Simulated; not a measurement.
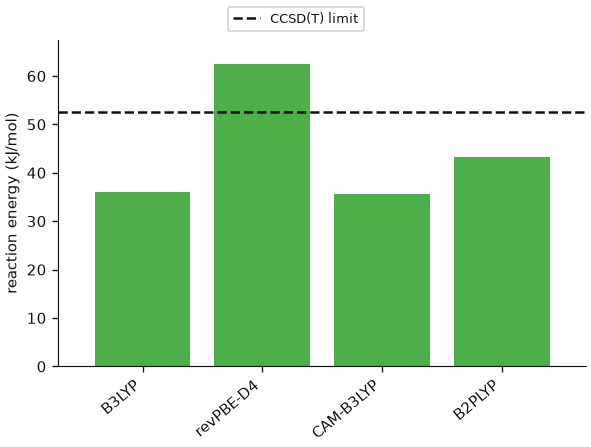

Electronic reaction energy of Si₂H₅SOF (O[SiH2]S[SiH2]F) + H₂ ([H][H]) → SiH₃F (F[SiH3]) + SiH₄SO (O[SiH2]S) (SMILES in brackets) at several levels (functionals in def2-TZVPP unless a basis is named), isolated molecules at PBE0-D4 triple-zeta geometries, minima by their frequencies, no zero-point or thermal terms. The line is frozen-core CCSD(T) at the basis limit (MP2 extrapolated from triple and quadruple zeta, plus CCSD(T) less MP2 in a smaller set). B2PLYP holds a correlation term that converges slowly with the basis, so part of the distance to the limit is basis error. No dispersion term is added to B3LYP, CAM-B3LYP and B2PLYP. The limit lies 5.9 kJ/mol from CCSD(T)/def2-TZVPP, so the line itself is uncertain by a part of that.

What range do the values span, the line included?

From 35.6 kJ/mol (CAM-B3LYP) to 62.5 kJ/mol (revPBE-D4).

Give the values.

```tsv
level	kJ/mol	less CCSD(T) limit
B3LYP	36.0	−16.5
revPBE-D4	62.5	10.0
CAM-B3LYP	35.6	−16.9
B2PLYP	43.3	−9.2
CCSD(T) limit	52.5	0.0
```

Note: one conformer of each flexible molecule.
